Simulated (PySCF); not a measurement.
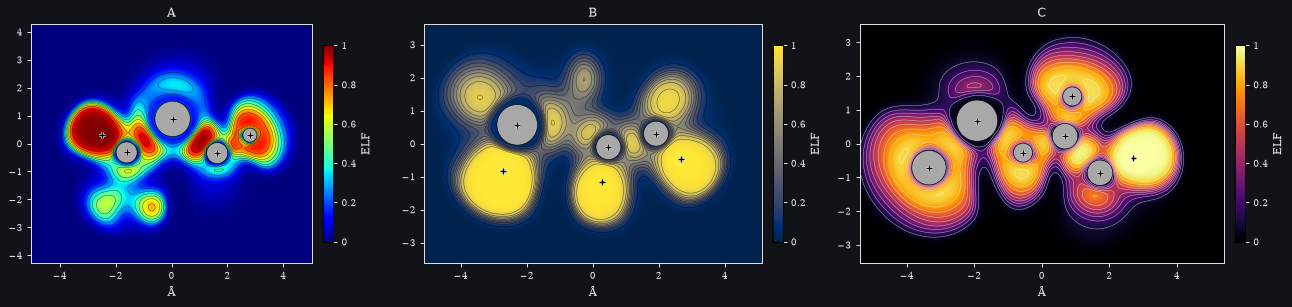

The ELF of 3 systems, each on a plane through atoms (crosses mark nuclei in the plane; grey discs cover the cores).

Method: PBE0/def2-SVPD, SCF density, gas phase (PySCF 2.14.0).

System 1: C₂H₆F₃GeN (SMILES N[CH2][GeH2][C](F)(F)F), the plane of atoms C2, Ge3 and C4. Geometry: GFN2-xTB.

```xyz
13

N     1.6442    0.3920    1.0989
C     1.3795    0.5350   -0.3045
Ge   -0.2218   -0.4929   -1.0346
C    -1.7463   -0.1411    0.2325
F    -2.9148   -0.6603   -0.1778
F    -1.5005   -0.6718    1.4516
F    -1.9609    1.1740    0.4384
H     1.8266   -0.5716    1.3562
H     0.8806    0.7394    1.6689
H     2.2642    0.2199   -0.8611
H     1.2123    1.5927   -0.5241
H    -0.1108   -1.9960   -0.9692
H    -0.7568   -0.1187   -2.3930
```

System 2: C₄H₁₀Si, the plane of atoms C3, C5 and H14. Geometry: GFN2-xTB.

| atom | x (Å) | y (Å) | z (Å) |
| --- | --- | --- | --- |
| Si | 2.1823 | -0.2100 | 0.3555 |
| C | 0.6729 | 0.6090 | -0.4666 |
| C | -0.5374 | -0.2918 | -0.4745 |
| C | -1.3979 | -0.3963 | 0.7462 |
| C | -1.9181 | 0.2929 | -0.4807 |
| H | 3.3084 | 0.7260 | 0.3149 |
| H | 2.5310 | -1.4316 | -0.3732 |
| H | 1.8651 | -0.5427 | 1.7453 |
| H | 0.9169 | 0.8877 | -1.4951 |
| H | 0.4247 | 1.5353 | 0.0550 |
| H | -0.3951 | -1.2020 | -1.0459 |
| H | -1.8132 | -1.3567 | 1.0123 |
| H | -1.1413 | 0.2152 | 1.5984 |
| H | -2.6889 | -0.1955 | -1.0582 |
| H | -2.0141 | 1.3684 | -0.4553 |

System 3: C₂H₅ClO₂Si (SMILES CC(=O)O[SiH2]Cl), the plane of atoms O3, C2 and O4. Geometry: GFN2-xTB.

| atom | x (Å) | y (Å) | z (Å) |
| --- | --- | --- | --- |
| C | -1.9089 | 0.1270 | 0.4659 |
| C | -0.6212 | 0.3536 | -0.2681 |
| O | -0.4812 | 1.0385 | -1.2421 |
| O | 0.4012 | -0.3043 | 0.2833 |
| Si | 1.9507 | -0.2532 | -0.3009 |
| Cl | 2.8802 | -1.4430 | 1.0003 |
| H | -2.7103 | 0.6790 | -0.0155 |
| H | -2.1360 | -0.9369 | 0.4724 |
| H | -1.7959 | 0.4516 | 1.4981 |
| H | 1.9764 | -0.8188 | -1.6398 |
| H | 2.4503 | 1.1092 | -0.2152 |

> Match each panel to its system.

Panel A is system 1, C₂H₆F₃GeN: the plane holds C, Ge, F and H. C–F (1.34 Å): the ELF peaks at about 0.85 between the atoms; a shared but strongly polarised pair. Panel B is system 2, C₄H₁₀Si: the plane holds Si, C and H. C–C (1.50 Å): the ELF peaks at about 0.90 between the atoms, as expected for a covalent bond. Panel C is system 3, C₂H₅ClO₂Si: the plane holds C, O, Si, Cl and H. C–O (1.20 Å): the ELF peaks at about 0.85 between the atoms: a short, multiple covalent bond.

Run times: 3 timed runs behind this (TDDFT PBE0/def2-SVPD; inputs of 11 to 15 atoms) took 22 to 43 s of wall time each, on one thread of Arm Neoverse V1. The hosts were shared with other jobs.
